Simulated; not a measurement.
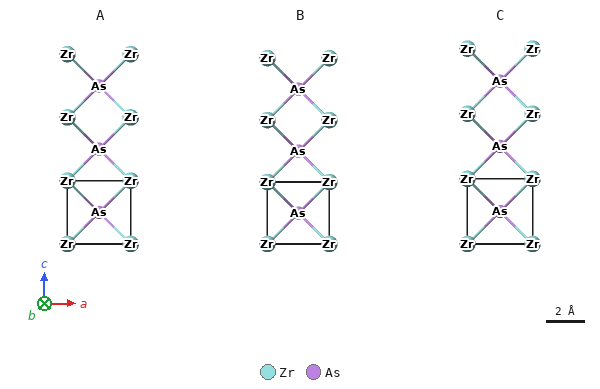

3 geometries from one relaxation of crystalline ZrAs (built on the caesium chloride_221 type) (coarse preliminary run), in shuffled order. A ball-and-stick model of the cell of the calculation, repeated 1 × 1 × 3 with one cell outlined, seen along the b axis.

Case: caesium chloride type (Pm-3m, No. 221).

Computed with DFT PBE, scalar-relativistic, plane waves, PAW. (plane-wave cutoff 420 eV; k-point mesh 6 × 6 × 6; occupations gaussian; smearing width 0.1 eV; no spin polarisation; cell and atoms relaxed; force threshold 0.04 eV/Å; at most 70 steps)

Q: Order the frames from highest to lowest energy.

A: C, B, A. They are steps 0, 1, 4, at +51.1 meV per atom, +29.7 meV per atom relative to the last. The atoms keep their places relative to the cell (all moves are under 0.005 Å). The volume changes by −8.3 %, with a = b = c 3.465 → 3.367 Å (−2.8 %). Near-neighbour distances that change, for instance: Zr–Zr 3.465 → 3.367 Å, As–Zr 3.001 → 2.916 Å. The space group stays Pm-3m (No. 221). Over 3 accepted moves (4 points after the start) the energy falls by 51.1 meV per atom. All forces vanish by symmetry, so only the cell relaxes. Pressure: −8.78 GPa at the start and −0.04 GPa at the end. The SCF was repeated once at an unchanged geometry on a basis and grid sized afresh for the cell, which shifted the energy by 0.2 meV per atom at most. Cost: 8.8 s on 1 thread of Intel(R) Xeon(R) Platinum 8259CL CPU @ 2.50GHz (Skylake/Cascade Lake), with other jobs on the host, peak memory 0.35 GiB.
